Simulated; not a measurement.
# SiC (F-43m): Al_Si, q = −1

One charge state (−1) of a substitutional impurity in SiC (F-43m), run in a cell of 54 host atoms with 1 Si taken out and 1 Al put in.

Calculated with an electronic-structure code; plane-wave PAW DFT, r2SCAN, HSE06 and PBE0; relaxation and single points of a defect supercell at fixed charge in a uniform background.

## 1. The starting structure

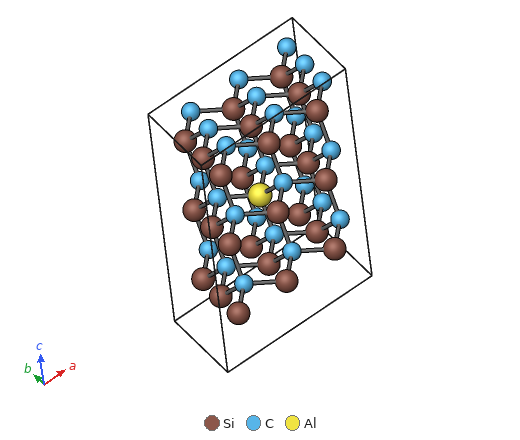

The cell as given, slightly off an axis (silicon brown, carbon blue, aluminium yellow).

The cell holds 54 atoms: 26 Si, 27 C and 1 Al. Its edges and angles: a = 9.242 Å, b = 9.242 Å, c = 9.242 Å, α = 60.0°, β = 60.0°, γ = 60.0°. It derives from SiC (space group F-43m). Nearest the centre at fractional (0.333, 0.667, 0.667): Al35 at 0.00 Å, C30 at 1.89 Å, C34 at 1.89 Å, C36 at 1.89 Å, C18 at 1.89 Å, Si25 at 3.08 Å, Si23 at 3.08 Å, Si13 at 3.08 Å. The cell carries charge −1.

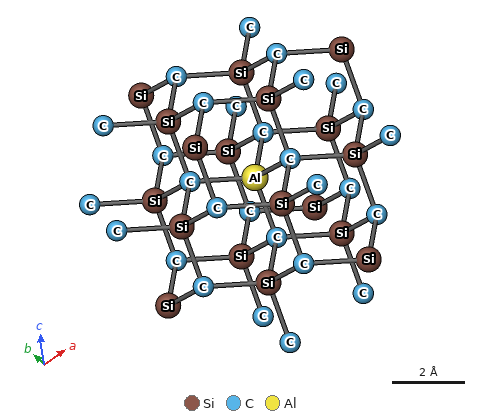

The atoms within 5 Å of the centre.

Structure file:

```xyz
54
Lattice="0.0000 6.5349 6.5349 6.5349 0.0000 6.5349 6.5349 6.5349 0.0000" Properties=species:S:1:pos:R:3 pbc="T T T"
Si    0.0000    0.0000    0.0000
C     1.0891    1.0891    1.0891
Si    2.1783    2.1783    0.0000
C     3.2674    3.2674    1.0891
Si    4.3566    4.3566    0.0000
C     5.4457    5.4457    1.0891
Si    2.1783    0.0000    2.1783
C     3.2674    1.0891    3.2674
Si    4.3566    2.1783    2.1783
C     5.4457    3.2674    3.2674
Si    6.5349    4.3566    2.1783
C     7.6240    5.4457    3.2674
Si    4.3566    0.0000    4.3566
C     5.4457    1.0891    5.4457
Si    6.5349    2.1783    4.3566
C     7.6240    3.2674    5.4457
Si    8.7132    4.3566    4.3566
C     9.8023    5.4457    5.4457
Si    0.0000    2.1783    2.1783
C     1.0891    3.2674    3.2674
Si    2.1783    4.3566    2.1783
C     3.2674    5.4457    3.2674
Si    4.3566    6.5349    2.1783
C     5.4457    7.6240    3.2674
Si    2.1783    2.1783    4.3566
C     3.2674    3.2674    5.4457
Si    4.3566    4.3566    4.3566
C     5.4457    5.4457    5.4457
Si    6.5349    6.5349    4.3566
C     7.6240    7.6240    5.4457
Si    4.3566    2.1783    6.5349
C     5.4457    3.2674    7.6240
Si    6.5349    4.3566    6.5349
C     7.6240    5.4457    7.6240
Al    8.7132    6.5349    6.5349
C     9.8023    7.6240    7.6240
Si    0.0000    4.3566    4.3566
C     1.0891    5.4457    5.4457
Si    2.1783    6.5349    4.3566
C     3.2674    7.6240    5.4457
Si    4.3566    8.7132    4.3566
C     5.4457    9.8023    5.4457
Si    2.1783    4.3566    6.5349
C     3.2674    5.4457    7.6240
Si    4.3566    6.5349    6.5349
C     5.4457    7.6240    7.6240
Si    6.5349    8.7132    6.5349
C     7.6240    9.8023    7.6240
Si    4.3566    4.3566    8.7132
C     5.4457    5.4457    9.8023
Si    6.5349    6.5349    8.7132
C     7.6240    7.6240    9.8023
Si    8.7132    8.7132    8.7132
C     9.8023    9.8023    9.8023
```

Screening for the image-charge correction: ε∞ = 7.06, ε0 = 10.43, computed on the host (DFPT, PBEsol, on the r2SCAN cell), and a cell off the functional's own equilibrium shifts the ionic part.

The cell's shortest repeat is 9.2 Å.

## 2. Geometry, r2SCAN

Random displacements of about 0.05 Å break the site symmetry at the start, so that the relaxation can reach a distorted minimum if there is one. Forces are taken on a 2×2×2 shifted mesh. The cell holds 1 electron more than the neutral one, with a uniform background that keeps it neutral on the whole.

File qm1.relax/input.yaml:

```yaml
crystal:
  lattice:
    - [0.0, 2.17829624, 2.17829624]
    - [2.17829624, 0.0, 2.17829624]
    - [2.17829624, 2.17829624, 0.0]
  atoms:
    - { symbol: Si, position: [0.0, 0.0, 0.0] }
    - { symbol: C, position: [0.25, 0.25, 0.25] }
  supercell: [3, 3, 3]
  defects: [{ substitution: { at: 34, symbol: Al } }]
total_charge: -1
basis:
  ecutwfc: 500
  xc_grid: 2
hamiltonian:
  xc: r2scan
  pseudopotentials: { kind: paw, paw: { folder: soft_1 } }
kpoints:
  mp_grid: { grid: [2, 2, 2], shift: [0.5, 0.5, 0.5] }
scf:
  occupations: { method: fixed }
  max_iter: 60
output:
  forces: true
  charged_corrections:
    epsilon: 7.06
    static_epsilon: 10.43
    defect_position: [0.333333, 0.666667, 0.666667]
relax:
  f_tol: 0.02
  max_steps: 60
  random_displacement: { amplitude: 0.05, seed: 8507 }
checkpoint:
  write: "../qm1.relax.run"
  compress: false
  write_wavefunctions: true
  write_every: 100000
```

Command:

```
$ dft run input.yaml --threads 8 --pin off --max-ram 18841MiB --backend cpu --events-out ev --progress --plain --runs-dir out
```

Numbers of over 12 decimals in the logs are rounded to 6 here.

What it wrote:

```text
[... repeated set-up lines and file paths are left out, and long positions are rounded to six places ...]
Engine: dft, aarch64-unknown-linux-gnu
Pseudopotentials: kind: paw
Pseudopotential: Si, paw, valence charge 4, recommended cutoff 500 eV (meta_gga), soft_1/Si.paw
Pseudopotential: C, paw, valence charge 4, recommended cutoff 500 eV (meta_gga), soft_1/C.paw
Pseudopotential: Al, paw, valence charge 3, recommended cutoff 500 eV (meta_gga), soft_1/Al.paw
Functional definition: r2SCAN
  parameter k0 = 0.174
  parameter k1 = 0.065
  parameter a1 = 4.9479
  exchange = r2scan_x(k0 = k0, k1 = k1, a1 = a1)
  correlation = r2scan_c
Crystal: 54 atoms, lattice volume = 558.142 Å³
Basis set: ecut = 500 eV, 14163 PW (Γ), exchange–correlation on 144×144×144 points (8 copies of the dense FFT grid, shifted against one another)
Bands: 162, of which v1, the nominal top of the filled ones, is band 108 counted from 1 (107 counted from 0)
Symmetry: 1 space group operations
k-points: 4 of 8 (time reversal used)
Non-local potential: Si, projectors of the file, l = 0: 2, l = 1: 2, l = 2: 1
Non-local potential: C, projectors of the file, l = 0: 2, l = 1: 2, l = 2: 1
Non-local potential: Al, projectors of the file, l = 0: 2, l = 1: 2, l = 2: 1
PAW form: soft (Blöchl's): semilocal exchange-correlation on the pseudo side does not see the compensation charge
PAW frozen core: Si, regenerated for the run's functional (the file was generated under x = pbe(κ = 0.804, μ = 0.219515), c = pbe(β = 0.066725))
PAW frozen core: C, regenerated for the run's functional (the file was generated under x = pbe(κ = 0.804, μ = 0.219515), c = pbe(β = 0.066725))
PAW frozen core: Al, regenerated for the run's functional (the file was generated under x = pbe(κ = 0.804, μ = 0.219515), c = pbe(β = 0.066725))
PAW one-centre angular grid: Si, 302 points (default); XC on 160 Gauss nodes
PAW one-centre angular grid: C, 302 points (default); XC on 219 of its mesh's 2255 points in the sphere
PAW one-centre angular grid: Al, 302 points (default); XC on 160 Gauss nodes
Initial density: superposition of atomic densities (chi_scale 0.1, normalization cell, long waves kept (reshape's long-wave potential 0.03 eV rms))
Initial wavefunctions: pseudopotential atomic-orbital guess
Functional: x = r2scan, c = r2scan; τ floored in thin density (d = 2e-4 eV/Å³)
SCF iter   1: F=—  HF=-23983.937219 eV  |F-HF|=—  |Δ(HF+E_count)|=         —  Δρ=1.33e-1  dr2=1.23e2  dr2_τ=1.42e1  ethr=3.10e-3  ⟨swp⟩=5.0  Hψ=2269  notcnv=0  defer=204
preconditioner: auto → Resta (q_TF=auto, 2.329 Å⁻¹)  ε∞=3.9  [insulator: Δε(μ)=3.623 eV  Ē_g=13.608 eV  n_scr=112 (ndim 8)  ℏωp=23.1 eV  f_vac=0.000  ε∞_Penn≈3.9]
SCF iter   2: F=—  HF=-23953.414065 eV  |F-HF|=—  |Δ(HF+E_count)|=    3.05e1  Δρ=4.93e-2  dr2=1.30e1  dr2_τ=1.38e0  ethr=3.10e-3  ⟨swp⟩=3.2  Hψ=1418  notcnv=0  defer=195
SCF iter   3: F=—  HF=-23954.095037 eV  |F-HF|=—  |Δ(HF+E_count)|=   6.81e-1  Δρ=1.88e-2  dr2=1.29e0  dr2_τ=4.37e-2  ethr=3.10e-3  ⟨swp⟩=2.2  Hψ=877  notcnv=0  defer=204
SCF iter   4: F=—  HF=-23954.343256 eV  |F-HF|=—  |Δ(HF+E_count)|=   2.48e-1  Δρ=1.66e-3  dr2=1.04e-2  dr2_τ=1.25e-3  ethr=5.98e-4  ⟨swp⟩=3.0  Hψ=1124  notcnv=0  defer=204
SCF iter   5: F=—  HF=-23954.345150 eV  |F-HF|=—  |Δ(HF+E_count)|=   1.89e-3  Δρ=3.84e-4  dr2=7.80e-4  dr2_τ=5.98e-5  ethr=4.81e-6  ⟨swp⟩=2.2  Hψ=900  notcnv=0  defer=208
SCF iter   6: F=—  HF=-23954.345200 eV  |F-HF|=—  |Δ(HF+E_count)|=   5.06e-5  Δρ=1.13e-4  dr2=7.85e-5  dr2_τ=1.06e-5  ethr=3.61e-7  ⟨swp⟩=2.0  Hψ=823  notcnv=0  defer=208
SCF iter   7: F=-23954.345197 eV  HF=-23954.345198 eV  |F-HF|=4.48e-7  |Δ(HF+E_count)|=   2.69e-6  Δρ=2.94e-5  dr2=4.50e-6  dr2_τ=3.77e-7  ethr=4.63e-9  ⟨swp⟩=5.0  Hψ=2217  notcnv=0
SCF 1 converged in 7 iterations: F = -23954.345197 eV  dr2 = 4.50e-6
  greatest PAW one-centre occupation: 0.666 electrons in one spin orbital (limit 2), on the C atom at site 33 (counted from 0), in its partial waves of l = 0
relax step   1: F+E_penalty+E_count = -23954.34519723 eV  Δ(F+E_penalty+E_count) = +0.000e0 eV  max|allowed force component| = 2.582e0 eV/Å  Δτ_max = 0.0000 Å  (7 SCF iters, dr2 threshold 1.00e-5 eV, accepted)
[... the SCF cycles and remarks between the steps are left out from here to the last step ...]
relax step   2: F+E_penalty+E_count = -23955.72651519 eV  Δ(F+E_penalty+E_count) = -1.381e0 eV  max|allowed force component| = 1.307e0 eV/Å  Δτ_max = 0.0684 Å  (5 SCF iters, dr2 threshold 1.00e-4 eV, accepted)
relax step   3: F+E_penalty+E_count = -23956.12151243 eV  Δ(F+E_penalty+E_count) = -3.950e-1 eV  max|allowed force component| = 5.420e-2 eV/Å  Δτ_max = 0.0475 Å  (5 SCF iters, dr2 threshold 1.00e-4 eV, accepted)
relax step   4: F+E_penalty+E_count = -23956.12151325 eV  Δ(F+E_penalty+E_count) = -8.196e-7 eV  max|allowed force component| = 5.418e-2 eV/Å  Δτ_max = 0.0000 Å  (3 SCF iters, accepted)
SCF iter   1: F=—  HF=-23956.122375 eV  |F-HF|=—  |Δ(HF+E_count)|=         —  Δρ=2.15e-4  dr2=4.91e-4  dr2_τ=3.65e-4  ethr=2.09e-6  ⟨swp⟩=4.0  Hψ=1108  notcnv=0  defer=208
SCF iter   2: F=—  HF=-23956.122276 eV  |F-HF|=—  |Δ(HF+E_count)|=   9.92e-5  Δρ=1.09e-4  dr2=1.06e-4  dr2_τ=3.75e-7  ethr=2.28e-7  ⟨swp⟩=2.0  Hψ=883  notcnv=0  defer=208
SCF iter   3: F=—  HF=-23956.122246 eV  |F-HF|=—  |Δ(HF+E_count)|=   2.99e-5  Δρ=1.38e-5  dr2=9.40e-7  dr2_τ=1.38e-7  ethr=4.89e-8  ⟨swp⟩=2.0  Hψ=813  notcnv=0  defer=189
SCF iter   4: F=—  HF=-23956.122018 eV  |F-HF|=—  |Δ(HF+E_count)|=   2.28e-4  Δρ=5.36e-6  dr2=1.47e-7  dr2_τ=1.07e-8  ethr=4.63e-11  ⟨swp⟩=5.5  Hψ=2344  notcnv=0
SCF iter   5: F=-23956.122018 eV  HF=-23956.122018 eV  |F-HF|=2.41e-9  |Δ(HF+E_count)|=   3.56e-8  Δρ=1.08e-6  dr2=8.54e-9  dr2_τ=7.31e-10  ethr=4.63e-11  ⟨swp⟩=4.0  Hψ=1852  notcnv=0
SCF 5 converged in 5 iterations: F = -23956.122018 eV  dr2 = 8.54e-9
relax step   5: F+E_penalty+E_count = -23956.12201822 eV  Δ(F+E_penalty+E_count) = -5.050e-4 eV  max|allowed force component| = 5.005e-3 eV/Å  Δτ_max = 0.0034 Å  (5 SCF iters, accepted)
NSCF: frozen V_eff on 4 k-points
the band table was solved once a step of the walk had ended and its energy, with any forces and stress, was formed, with the checks that follow a solve (3783 applications of the Hamiltonian). They found nothing against the state; [...]
iter 1 solved again at ethr=3.98e-12 eV; its pass at ethr=3.10e-3 eV (dr2=8.60e-9 eV) is discarded
SCF iter   1: F=—  HF=-23956.122018 eV  |F-HF|=—  |Δ(HF+E_count)|=         —  Δρ=1.08e-6  dr2=8.56e-9  dr2_τ=7.31e-10  ethr=3.98e-12  ⟨swp⟩=1.0  Hψ=1812  notcnv=0
SCF iter   2: F=-23956.122018 eV  HF=-23956.122018 eV  |F-HF|=3.27e-10  |Δ(HF+E_count)|=  2.00e-10  Δρ=5.65e-7  dr2=2.02e-9  dr2_τ=6.32e-11  ethr=3.96e-12  ⟨swp⟩=3.0  Hψ=1425  notcnv=0
SCF 6 converged in 2 iterations: F = -23956.122018 eV  dr2 = 2.02e-9
NSCF: frozen V_eff on 4 k-points
the band table was solved once a step of the walk had ended and its energy, with any forces and stress, was formed, with the checks that follow a solve (2435 applications of the Hamiltonian). They found nothing against the state; [...]
SCF converged after 2 iterations
Free energy (F): -23956.122018 eV
Harris-Foulkes:  -23956.122018 eV  (|F-HF|=3.27e-10)
Internal energy: -23956.122018 eV  (E = F + TS)
E sigma→0 (E₀):  -23956.122018 eV
Fermi energy:    9.367439 eV
--- Per-component energies (eV) ---
  E_band       = 689.291990
  E_kinetic    = 3616.906723
  E_local      = -2587.686621  (includes V_loc(G=0)·N_el)
  E_nonlocal   = 1180.719834
  E_hartree    = 883.709304
  E_xc         = -2734.148086
  E_vxc        = -3179.074948  (∫ρ·V_xc dr)
  E_paw        = -16696.372149  (= ΣΔE_a)
  E_vpaw       = -256.880613  (= ΣTr[D̂ρ^β])
  E_aug_tail   = 0.000380  (compensation charges beyond the density's cutoff)
  E_vtau       = 147.888695  (kinetic-family band-sum trace: ∫τ·v_τ [+ j·A + Jᵃ·Aᵃ] dr)
  E_ewald      = -7616.535139
  E_core_change = -2.716264  (= ΣΔE_core)
  E_smearing   = -0.000000  (= −TS)
  E_closure    = -0.000000  (closes the sum)
  E_deformation_potential = -18.074162  (in the stress; not in F)
  Σ components = -23956.122018   (vs F -23956.122018, Δ=0.00e0)
--- Forces (eV/Å), atoms counted from 1 ---
  atom   1  Si     0.00059976    -0.00007783    -0.00002614
  atom   2  C     -0.00030208    -0.00003186     0.00024487
  [... 2 atoms left out ...]
  atom   5  Si     0.00016302    -0.00019575     0.00457965
  [... 7 atoms left out ...]
  atom  13  Si     0.00007839     0.00439828    -0.00019663
  [... 4 atoms left out ...]
  atom  18  C      0.00218629    -0.00267968    -0.00242748
  [... 4 atoms left out ...]
  atom  23  Si     0.00017044    -0.00428277     0.00001200
  [... 6 atoms left out ...]
  atom  30  C     -0.00237133     0.00178467    -0.00233448
  atom  31  Si     0.00038132     0.00016822    -0.00429720
  [... 2 atoms left out ...]
  atom  34  C     -0.00242110    -0.00261581     0.00208817
  atom  35  Al     0.00000846     0.00025852    -0.00019205
  atom  36  C      0.00209759     0.00193119     0.00236317
  [... 16 atoms left out ...]
  atom  53  Si    -0.00427872     0.00034056     0.00023797
  [... 1 atom left out ...]
  max |Σ_I F_I| component: 5.86e-3 eV/Å
--- Charged-cell corrections in eV (Makov–Payne, q = -1.000 e, ε = 10.430) ---
  F (periodic)     = -23956.122018  (uncorrected; the corrections below are reported, never added to it)
  E_corr1          = +0.242156  (monopole, q²α_M/2εL)
  F Makov-Payne    = -23955.879862  (F + E_corr1; no measured alignment; for a localised charge, not one spread in a band: unchecked)
  no potential alignment in this run, which stands beside a crystal: run the host's input off dft write-host-input, and read the two finished runs by dft place-levels (neither reads a slab, a wire or a sheet, whose cell leaves a vacuum)
--- Band table (eV) ---
  k-point 0: bands = ["-6.7191", "-5.6276", "-4.9597", "-4.9597", [... 154 left out ...] "17.9858", "17.9858", "18.2798", "18.4724"]
  k-point 1: bands = ["-6.3570", "-5.9817", "-5.6203", "-5.2936", [... 154 left out ...] "17.9455", "17.9653", "18.1040", "18.1858"]
  [... further k-points left out ...]
--- Relaxed structure (5 steps of the walk, 5 accepted, 0 SCFs on fresh bases) ---
  F+E_penalty+E_count = -23956.12201822 eV   max|allowed force component| = 5.005e-3 eV/Å
  atoms:
    - { symbol: Si, position: [0.000801, -0.001112, 0.000280] }
    - { symbol: C, position: [0.083820, 0.082586, 0.083983] }
    [... 2 atoms left out ...]
    - { symbol: Si, position: [-0.000198, -0.002727, 0.668618] }
    [... 7 atoms left out ...]
    - { symbol: Si, position: [-0.000194, 0.667227, -0.001341] }
    [... 4 atoms left out ...]
    - { symbol: C, position: [0.073548, 0.752683, 0.754070] }
    [... 4 atoms left out ...]
    - { symbol: Si, position: [0.335081, -0.002743, 0.668612] }
    [... 6 atoms left out ...]
    - { symbol: C, position: [0.420539, 0.405700, 0.754067] }
    - { symbol: Si, position: [0.335084, 0.667219, -0.001358] }
    [... 2 atoms left out ...]
    - { symbol: C, position: [0.420544, 0.752683, 0.407073] }
    - { symbol: Al, position: [0.333756, 0.665917, 0.667280] }
    - { symbol: C, position: [0.420532, 0.752675, 0.754063] }
    [... 16 atoms left out ...]
    - { symbol: Si, position: [0.665113, 0.667219, 0.668613] }
    [... 1 atom left out ...]
```

Elapsed: 64 s, on 8 threads of Arm Neoverse V2, shared host; peak memory 2.8 GiB.

Relaxation path:

| step | energy less that of the first step (eV) | largest force component (eV/Å) |
| --- | --- | --- |
| 1 | 0.0000 | 2.5824 |
| 2 | -1.3813 | 1.3067 |
| 3 | -1.7763 | 0.0542 |
| 4 | -1.7763 | 0.0542 |
| 5 | -1.7768 | 0.0050 |

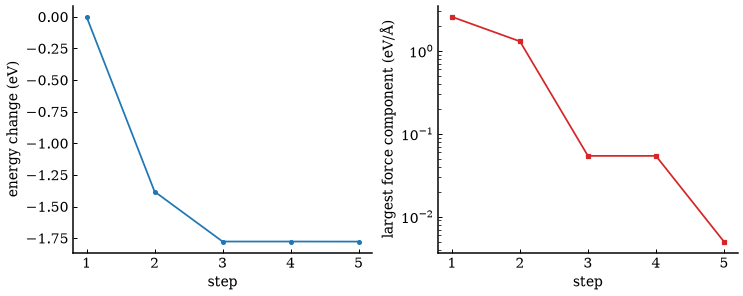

Energy and largest force along the relaxation.

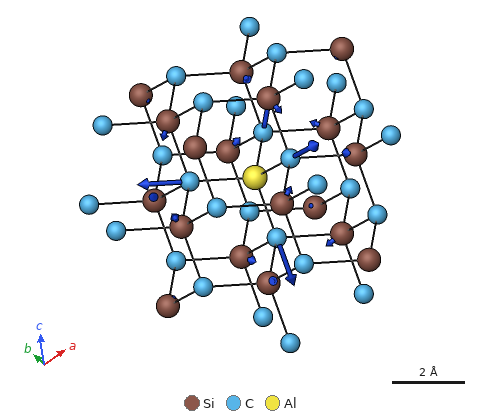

Displacements in the relaxation from the typed sites near the centre, exaggerated, the mean shift taken out; the longest in the cell stands for 0.08 Å.

The atoms that moved most (Å, from the sites as typed, ahead of the random displacement, the mean shift of all atoms taken out):

| atom | dx | dy | dz | length |
| --- | --- | --- | --- | --- |
| C36 | 0.045 | 0.045 | 0.045 | 0.077 |
| C34 | -0.045 | -0.045 | 0.045 | 0.077 |
| C18 | 0.045 | -0.045 | -0.044 | 0.077 |
| C30 | -0.044 | 0.045 | -0.044 | 0.077 |
| Si47 | 0.004 | -0.004 | -0.017 | 0.018 |
| Si25 | -0.017 | -0.004 | 0.004 | 0.018 |
| Si13 | -0.004 | -0.017 | 0.004 | 0.018 |
| Si51 | 0.004 | -0.017 | -0.004 | 0.018 |

The largest force component ends at 0.0050 eV/Å, within the tolerance of 0.02 eV/Å. The energy fell by 1.78 eV, counted from the randomly displaced start.

Neighbours of Al35 at the end:

| atom | distance (Å) |
| --- | --- |
| C34 | 1.963 |
| C18 | 1.963 |
| C30 | 1.964 |
| C36 | 1.964 |
| Si33 | 3.074 |
| Si17 | 3.074 |
| Si29 | 3.074 |
| Si21 | 3.074 |
| Si5 | 3.074 |
| Si51 | 3.074 |
| Si13 | 3.074 |
| Si23 | 3.074 |
| Si47 | 3.075 |
| Si25 | 3.075 |
| Si53 | 3.075 |
| Si31 | 3.075 |

(Continued in part 2 of 2.)

[Logs are printed without paths, hosts, clocks, repeated set-up lines and the standing remarks that a program may print on its own settings, such as how far it seeks lower states.]

[Hosts, paths, dates, database ids (printed as entryN), source tags and the programs' standing remarks are cut or masked in the printed files.]

[A defect's name tells the site on which it was built; relaxed atoms can leave that site.]

[For some hosts the program warned that the k-mesh of the response run may be too coarse for force constants and the static dielectric constant; such warnings are not shown here.]
